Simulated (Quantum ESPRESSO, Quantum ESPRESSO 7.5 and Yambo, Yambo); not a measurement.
# Quasiparticle gap of TeWS (2H monolayer (Janus)) in Yambo

Aim: the G0W0 gap of TeWS (2H monolayer (Janus)) on PBE with spin-orbit coupling, step by step.

Calculated with Quantum ESPRESSO 7.5 and Yambo 5.3.0; PBE and many-body steps on it, plane waves.

## 1. Set-up

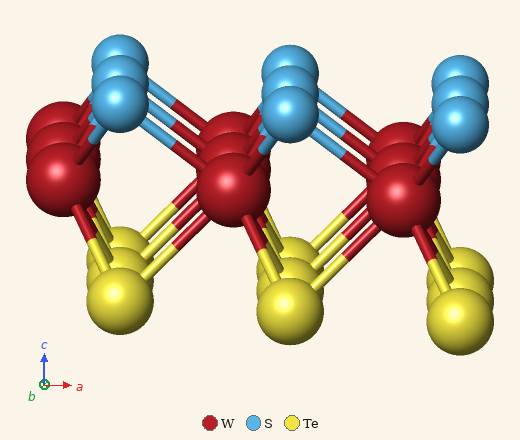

The starting structure, seen nearly edge on (tungsten red, sulfur blue, tellurium yellow). 3×3×1 cells are drawn.

The cell holds 3 atoms: 1 W, 1 S and 1 Te. Cell: a = 3.368 Å, b = 3.368 Å, c = 16.000 Å, α = 90.0°, β = 90.0°, γ = 120.0°. Vacuum lies along c.

The structure was relaxed with PBE. The runs that relaxed it are not among those shown.

## 2. Ground state

This step: Quantum ESPRESSO 7.5; DFT, PBE with spin-orbit coupling, plane waves, norm-conserving pseudopotentials.

The ground-state density comes first.

File pw.in:

```
&control
  calculation = 'scf'
  prefix = 'x'
  outdir = 'o'
  pseudo_dir = 'pseudo'
/
&system
  ibrav = 0
  nat = 3
  ntyp = 3
  ecutwfc = 88.0
  nbnd = 54
  force_symmorphic = .true.
  noncolin = .true.
  lspinorb = .true.
/
&electrons
  conv_thr = 1e-10
  electron_maxstep = 80
  mixing_beta = 0.5
/
ATOMIC_SPECIES
  W 183.84 W.upf
  S 32.06 S.upf
  Te 127.6 Te.upf
CELL_PARAMETERS angstrom
  3.3682708720 -0.0000000000 0.0000000000
  -1.6841354360 2.9170081420 0.0000000000
  0.0000000000 0.0000000000 16.0000000000
ATOMIC_POSITIONS crystal
  W 0.3333333333 0.6666666667 0.5091082976
  S 0.6666666667 0.3333333333 0.6015853731
  Te 0.6666666667 0.3333333333 0.3893063293
K_POINTS automatic
  12 12 1 0 0 0
```

The run is started by

```sh
OMP_NUM_THREADS=1 mpirun -n 4 pw.x -nk 4 -in pw.in > pw.out
```

The program printed:

```text
Program PWSCF v.7.5 starts

     This program is part of the open-source Quantum ESPRESSO suite
     for quantum simulation of materials; please cite
         "P. Giannozzi et al., J. Phys.:Condens. Matter 21 395502 (2009);
         "P. Giannozzi et al., J. Phys.:Condens. Matter 29 465901 (2017);
         "P. Giannozzi et al., J. Chem. Phys. 152 154105 (2020);
     in publications or presentations arising from this work. More details at
     Message from routine setup:
     using ibrav=0 with symmetry is DISCOURAGED, use correct ibrav instead

     G-vector sticks info

     bravais-lattice index     =            0
     lattice parameter (alat)  =       6.3651  a.u.
     unit-cell volume          =    1060.8677 (a.u.)^3
     number of atoms/cell      =            3
     number of atomic types    =            3
     number of electrons       =        44.00
     number of Kohn-Sham states=           54
     kinetic-energy cutoff     =      88.0000  Ry
     charge density cutoff     =     352.0000  Ry
     scf convergence threshold =      1.0E-10
     mixing beta               =       0.5000
     number of iterations used =            8  plain     mixing
     Exchange-correlation= PBE
                           (   1   4   3   4   0   0   0)
     Non magnetic calculation with spin-orbit

     celldm(1)=   6.365109  celldm(2)=   0.000000  celldm(3)=   0.000000
     celldm(4)=   0.000000  celldm(5)=   0.000000  celldm(6)=   0.000000

     crystal axes: (cart. coord. in units of alat)
               a(1) = (   1.000000  -0.000000   0.000000 )
               a(2) = (  -0.500000   0.866025   0.000000 )
               a(3) = (   0.000000   0.000000   4.750212 )

     reciprocal axes: (cart. coord. in units 2 pi/alat)
               b(1) = (  1.000000  0.577350 -0.000000 )
               b(2) = (  0.000000  1.154701 -0.000000 )
               b(3) = ( -0.000000 -0.000000  0.210517 )
     Pseudo is Norm-conserving + core correction, Zval = 14.0
     Generated using ONCVPSP code by D. R. Hamann
     Using radial grid of 1396 points, 14 beta functions with:
     Pseudo is Norm-conserving + core correction, Zval =  6.0
     Generated using ONCVPSP code by D. R. Hamann
     Using radial grid of 1146 points, 10 beta functions with:
     Pseudo is Norm-conserving + core correction, Zval = 24.0
     Generated using ONCVPSP code by D. R. Hamann
     Using radial grid of 1324 points, 10 beta functions with:
     W                14.00   183.84000     W ( 1.00)
     S                 6.00    32.06000     S ( 1.00)
     Te               24.00   127.60000     Te( 1.00)

      6 Sym. Ops. (no inversion) found

   Cartesian axes

     site n.     atom                  positions (alat units)
         1        W      tau(   1) = (  -0.0000000   0.5773503   2.4183722  )
         2        S      tau(   2) = (   0.5000000   0.2886751   2.8576579  )
         3        Te     tau(   3) = (   0.5000000   0.2886751   1.8492875  )

     number of k points=    19
                       cart. coord. in units 2pi/alat
        k(    1) = (   0.0000000   0.0000000   0.0000000), wk =   0.0069444
        k(    2) = (   0.0000000   0.0962250   0.0000000), wk =   0.0416667
        k(    3) = (   0.0000000   0.1924501   0.0000000), wk =   0.0416667
        k(    4) = (   0.0000000   0.2886751   0.0000000), wk =   0.0416667
        k(    5) = (   0.0000000   0.3849002   0.0000000), wk =   0.0416667
        k(    6) = (   0.0000000   0.4811252   0.0000000), wk =   0.0416667
        k(    7) = (   0.0000000  -0.5773503   0.0000000), wk =   0.0208333
        k(    8) = (   0.0833333   0.1443376   0.0000000), wk =   0.0416667
        k(    9) = (   0.0833333   0.2405626   0.0000000), wk =   0.0833333
        k(   10) = (   0.0833333   0.3367877   0.0000000), wk =   0.0833333
     [... 7 further rows ...]
        k(   18) = (   0.2500000   0.5292377   0.0000000), wk =   0.0833333
        k(   19) = (   0.3333333   0.5773503   0.0000000), wk =   0.0138889

     Dense  grid:   118015 G-vectors     FFT dimensions: (  40,  40, 192)

     Initial potential from superposition of free atoms

     starting charge      43.9992, renormalised to      44.0000
     Starting wfcs are   54 randomized atomic wfcs

     per-process dynamical memory:   295.8 Mb

     Self-consistent Calculation

     iteration #  1     ecut=    88.00 Ry     beta= 0.50

     Threshold (ethr) on eigenvalues was too large:
     Diagonalizing with lowered threshold

     total energy              =    -736.28646284 Ry
     estimated scf accuracy    <       0.19232459 Ry

     iteration #  2     ecut=    88.00 Ry     beta= 0.50

     total energy              =    -736.20780605 Ry
     estimated scf accuracy    <       1.46375283 Ry

     iteration #  3     ecut=    88.00 Ry     beta= 0.50

     total energy              =    -736.37381500 Ry
     estimated scf accuracy    <       0.01328288 Ry

     iteration #  4     ecut=    88.00 Ry     beta= 0.50

     total energy              =    -736.37493284 Ry
     estimated scf accuracy    <       0.00171712 Ry

     iteration #  5     ecut=    88.00 Ry     beta= 0.50

     total energy              =    -736.37514507 Ry
     estimated scf accuracy    <       0.00172294 Ry

     iteration #  6     ecut=    88.00 Ry     beta= 0.50

     total energy              =    -736.37539578 Ry
     estimated scf accuracy    <       0.00003495 Ry

     iteration #  7     ecut=    88.00 Ry     beta= 0.50

     total energy              =    -736.37540264 Ry
     estimated scf accuracy    <       0.00000227 Ry

     iteration #  8     ecut=    88.00 Ry     beta= 0.50

     total energy              =    -736.37540315 Ry
     estimated scf accuracy    <       0.00000016 Ry

     iteration #  9     ecut=    88.00 Ry     beta= 0.50

     total energy              =    -736.37540319 Ry
     estimated scf accuracy    <          8.1E-09 Ry

     iteration # 10     ecut=    88.00 Ry     beta= 0.50

     total energy              =    -736.37540319 Ry
     estimated scf accuracy    <          6.1E-10 Ry

     iteration # 11     ecut=    88.00 Ry     beta= 0.50

     End of self-consistent calculation

          k = 0.0000 0.0000 0.0000 ( 14851 PWs)   bands (ev):

  -157.0015-157.0015-113.8209-113.8209-104.1362-104.1362-104.0929-104.0929
   -71.5652 -71.5652 -42.9609 -42.9609 -35.3346 -35.3346 -35.2776 -35.2776
   -33.8872 -33.8872 -33.8435 -33.8435 -33.8181 -33.8181 -33.2093 -33.2093
   -33.1028 -33.1028 -11.7204 -11.7204 -10.3540 -10.3540  -3.6796  -3.6796
    -0.6454  -0.6454  -0.5070  -0.5070  -0.3568  -0.3568   1.3251   1.3251
     1.5449   1.5449   2.4438   2.4438   4.9826   4.9826   5.0342   5.0342
     5.6290   5.6290   6.1528   6.1528   6.3036   6.3036

          k = 0.0000 0.0962 0.0000 ( 14845 PWs)   bands (ev):

  -157.0015-157.0015-113.8209-113.8209-104.1362-104.1362-104.0929-104.0929
   -71.5647 -71.5647 -42.9635 -42.9627 -35.3340 -35.3340 -35.2789 -35.2769
   -33.8890 -33.8837 -33.8441 -33.8440 -33.8189 -33.8168 -33.2131 -33.2051
   -33.1127 -33.1124 -11.6318 -11.6149 -10.2889 -10.2867  -3.5749  -3.5480
    -0.9278  -0.9277  -0.5519  -0.5056  -0.3139  -0.1437   1.0293   1.2772
     1.3949   1.4432   2.3497   2.4192   4.7851   4.9388   5.0620   5.1459
     5.2184   5.2866   5.9472   5.9877   6.3845   6.4030

          k = 0.0000 0.1925 0.0000 ( 14839 PWs)   bands (ev):

  -157.0015-157.0015-113.8210-113.8210-104.1363-104.1363-104.0929-104.0929
   -71.5634 -71.5634 -42.9699 -42.9684 -35.3321 -35.3321 -35.2806 -35.2770
   -33.8889 -33.8792 -33.8458 -33.8452 -33.8192 -33.8153 -33.2190 -33.2029
   -33.1380 -33.1353 -11.3701 -11.3330 -10.0904 -10.0862  -3.2587  -3.2080
    -1.5045  -1.4765  -0.5123  -0.4951  -0.3970  -0.1716   0.4776   0.9096
     1.1556   1.2813   2.0836   2.1559   4.2945   4.3832   4.8084   4.9345
     5.1061   5.1424   5.8928   5.9333   6.7592   6.7755

          k = 0.0000 0.2887 0.0000 ( 14812 PWs)   bands (ev):

     [... further k-points ...]

     highest occupied, lowest unoccupied level (ev):     2.4438    3.5953

!    total energy              =    -736.37540319 Ry
     estimated scf accuracy    <          8.7E-11 Ry

     The total energy is the sum of the following terms:
     one-electron contribution =   -2175.10548559 Ry
     hartree contribution      =    1068.31379454 Ry
     xc contribution           =    -113.36319023 Ry
     ewald contribution        =     483.77947808 Ry

     convergence has been achieved in  11 iterations

     XML data file, charge density, pseudopotentials, collected wavefunctions

=------------------------------------------------------------------------------=
   JOB DONE.
=------------------------------------------------------------------------------=
```

Elapsed: 2.7 min, on 4 MPI ranks of Arm Neoverse V2, shared host; peak memory 1.9 GiB; 11 min of CPU time.

This step gave:

| Item | Value |
| --- | --- |
| total energy | -10018.8978 eV |
| gap | 1.151 eV |
| k of the valence top | 0, 0, 0 |
| k of the conduction bottom | 0.3333, 0.3333, 0 |
| least direct gap | 1.284 eV |

The gap is indirect, with the least direct gap 0.13 eV higher.

## 3. Bands along the symmetry lines

The cheap functional maps the bands first; the places of the edges decide which points the dearer methods must see.

File pw.in:

```
&control
  calculation = 'bands'
  prefix = 'x'
  outdir = 'o'
  pseudo_dir = 'pseudo'
/
&system
  ibrav = 0
  nat = 3
  ntyp = 3
  ecutwfc = 88.0
  nbnd = 56
  force_symmorphic = .true.
  noncolin = .true.
  lspinorb = .true.
/
&electrons
  conv_thr = 1e-9
  electron_maxstep = 80
  diago_full_acc = .true.
  diago_thr_init = 5e-6
/
ATOMIC_SPECIES
  W 183.84 W.upf
  S 32.06 S.upf
  Te 127.6 Te.upf
CELL_PARAMETERS angstrom
  3.3682708720 -0.0000000000 0.0000000000
  -1.6841354360 2.9170081420 0.0000000000
  0.0000000000 0.0000000000 16.0000000000
ATOMIC_POSITIONS crystal
  W 0.3333333333 0.6666666667 0.5091082976
  S 0.6666666667 0.3333333333 0.6015853731
  Te 0.6666666667 0.3333333333 0.3893063293
K_POINTS crystal
  25
  0.00000000 0.00000000 0.00000000 1
  0.06250000 0.00000000 0.00000000 1
  0.12500000 0.00000000 0.00000000 1
  0.18750000 0.00000000 0.00000000 1
  0.25000000 0.00000000 0.00000000 1
  0.31250000 0.00000000 0.00000000 1
  0.37500000 0.00000000 0.00000000 1
  0.43750000 0.00000000 0.00000000 1
  0.50000000 0.00000000 0.00000000 1
  0.47916667 0.04166667 0.00000000 1
  0.45833333 0.08333333 0.00000000 1
  0.43750000 0.12500000 0.00000000 1
  0.41666666 0.16666666 0.00000000 1
  0.39583333 0.20833333 0.00000000 1
  0.37500000 0.25000000 0.00000000 1
  0.35416666 0.29166666 0.00000000 1
  0.33333333 0.33333333 0.00000000 1
  0.29166666 0.29166666 0.00000000 1
  0.25000000 0.25000000 0.00000000 1
  0.20833333 0.20833333 0.00000000 1
  0.16666666 0.16666666 0.00000000 1
  0.12500000 0.12500000 0.00000000 1
  0.08333333 0.08333333 0.00000000 1
  0.04166667 0.04166667 0.00000000 1
  0.00000000 0.00000000 0.00000000 1
```

The program printed:

```text
[banner, memory and clock lines left out]
Program PWSCF v.7.5 starts

     Atomic positions and unit cell read from directory:
     o/x.save/

     Message from routine setup:
     using ibrav=0 with symmetry is DISCOURAGED, use correct ibrav instead

     G-vector sticks info

     bravais-lattice index     =            0
     lattice parameter (alat)  =       6.3651  a.u.
     unit-cell volume          =    1060.8677 (a.u.)^3
     number of atoms/cell      =            3
     number of atomic types    =            3
     number of electrons       =        44.00
     number of Kohn-Sham states=           56
     kinetic-energy cutoff     =      88.0000  Ry
     charge density cutoff     =     352.0000  Ry
     Exchange-correlation= PBE
                           (   1   4   3   4   0   0   0)
     Non magnetic calculation with spin-orbit

     celldm(1)=   6.365109  celldm(2)=   0.000000  celldm(3)=   0.000000
     celldm(4)=   0.000000  celldm(5)=   0.000000  celldm(6)=   0.000000

     crystal axes: (cart. coord. in units of alat)
               a(1) = (   1.000000  -0.000000   0.000000 )
               a(2) = (  -0.500000   0.866025   0.000000 )
               a(3) = (   0.000000   0.000000   4.750212 )

     reciprocal axes: (cart. coord. in units 2 pi/alat)
               b(1) = (  1.000000  0.577350 -0.000000 )
               b(2) = (  0.000000  1.154701 -0.000000 )
               b(3) = ( -0.000000 -0.000000  0.210517 )
     Pseudo is Norm-conserving + core correction, Zval = 14.0
     Generated using ONCVPSP code by D. R. Hamann
     Using radial grid of 1396 points, 14 beta functions with:
     Pseudo is Norm-conserving + core correction, Zval =  6.0
     Generated using ONCVPSP code by D. R. Hamann
     Using radial grid of 1146 points, 10 beta functions with:
     Pseudo is Norm-conserving + core correction, Zval = 24.0
     Generated using ONCVPSP code by D. R. Hamann
     Using radial grid of 1324 points, 10 beta functions with:
     W                14.00   183.84000     W ( 1.00)
     S                 6.00    32.06000     S ( 1.00)
     Te               24.00   127.60000     Te( 1.00)

      6 Sym. Ops. (no inversion) found

   Cartesian axes

     site n.     atom                  positions (alat units)
         1        W      tau(   1) = (  -0.0000000   0.5773503   2.4183722  )
         2        S      tau(   2) = (   0.5000000   0.2886751   2.8576579  )
         3        Te     tau(   3) = (   0.5000000   0.2886751   1.8492875  )

     number of k points=    25
                       cart. coord. in units 2pi/alat
        k(    1) = (   0.0000000   0.0000000   0.0000000), wk =   0.0400000
        k(    2) = (   0.0625000   0.0360844   0.0000000), wk =   0.0400000
        k(    3) = (   0.1250000   0.0721688   0.0000000), wk =   0.0400000
[...]
[... 13 further rows ...]
        k(   24) = (   0.0416667   0.0721688   0.0000000), wk =   0.0400000
        k(   25) = (   0.0000000   0.0000000   0.0000000), wk =   0.0400000

     Dense  grid:   118015 G-vectors     FFT dimensions: (  40,  40, 192)

     The potential is recalculated from file :
     o/x.save/charge-density

     Starting wfcs are   54 randomized atomic wfcs +    2 random wfcs

     Band Structure Calculation

     End of band structure calculation

          k = 0.0000 0.0000 0.0000 ( 14851 PWs)   bands (ev):

  -157.0015-157.0015-113.8208-113.8208-104.1361-104.1361-104.0928-104.0928
   -71.5651 -71.5651 -42.9608 -42.9608 -35.3345 -35.3345 -35.2775 -35.2775
   -33.8871 -33.8871 -33.8434 -33.8434 -33.8180 -33.8180 -33.2092 -33.2092
   -33.1027 -33.1027 -11.7204 -11.7204 -10.3539 -10.3539  -3.6796  -3.6796
[...]
k = 0.0625 0.0361 0.0000 ( 14869 PWs)   bands (ev):

  -157.0015-157.0015-113.8208-113.8208-104.1361-104.1361-104.0928-104.0928
[...]
k = 0.1250 0.0722 0.0000 ( 14841 PWs)   bands (ev):

  -157.0015-157.0015-113.8209-113.8209-104.1361-104.1361-104.0928-104.0928
[...]
k = 0.0417 0.0722 0.0000 ( 14841 PWs)   bands (ev):

  -157.0015-157.0015-113.8208-113.8208-104.1361-104.1361-104.0928-104.0928
[...]
k = 0.0000 0.0000 0.0000 ( 14851 PWs)   bands (ev):

  -157.0015-157.0015-113.8208-113.8208-104.1361-104.1361-104.0928-104.0928
[...]
1.5450   1.5450   2.4438   2.4438   4.9827   4.9827   5.0343   5.0343
     5.6291   5.6291   6.1528   6.1528   6.3036   6.3036   7.4241   7.4249

     XML data file, pseudopotentials, collected wavefunctions
```

It took 64 s on 4 MPI ranks; peak memory 1.1 GiB; 4.2 min of CPU time.

This step gave:

```
gap                        : 1.152 eV
k of the valence top       : 0, 0, 0
k of the conduction bottom : 0.3333, 0.3333, 0
least direct gap           : 1.284 eV
```

The gap is 1.152 eV, as in the run before at this level.

The electronic bands at the labelled points (eV, zero at the top of the highest filled band):

| point | band 41 | band 42 | band 43 | band 44 | band 45 | band 46 | band 47 | band 48 |
| --- | --- | --- | --- | --- | --- | --- | --- | --- |
| Γ | -0.90 | -0.90 | 0.00 | 0.00 | 2.54 | 2.54 | 2.59 | 2.59 |
| M | -1.08 | -1.08 | -0.77 | -0.77 | 1.87 | 1.87 | 2.16 | 2.16 |
| K | -2.32 | -2.25 | -0.56 | -0.13 | 1.15 | 1.18 | 2.36 | 2.37 |
| Γ | -0.90 | -0.90 | 0.00 | 0.00 | 2.54 | 2.54 | 2.59 | 2.59 |

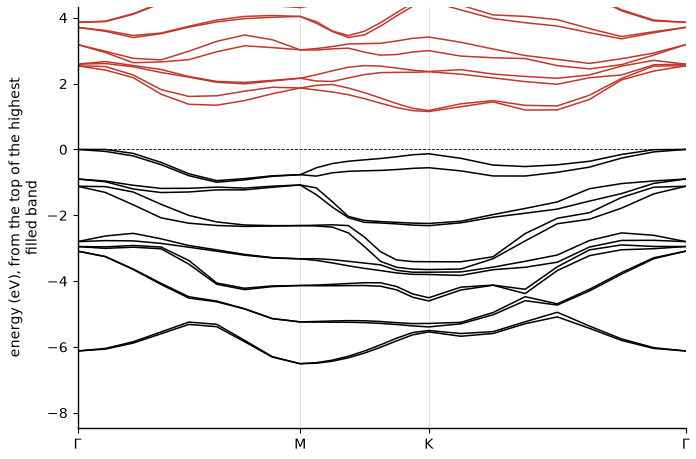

Electronic bands along the path; lines of filled and empty bands in two colours.

(Continued in part 2 of 3.)

[Paths, hosts, dates, memory and timing lines, banners, echoed tables and standing remarks are left out of the program output.]

[Logs are printed without paths, hosts, clocks, repeated set-up lines and the standing remarks that a program may print on its own settings, such as how far it seeks lower states.]

[Runs of the session that timed out or met a known fault of the program may be left out.]

[Hosts, paths, dates, database ids (printed as entryN), source tags and the programs' standing remarks are cut or masked in the printed files.]
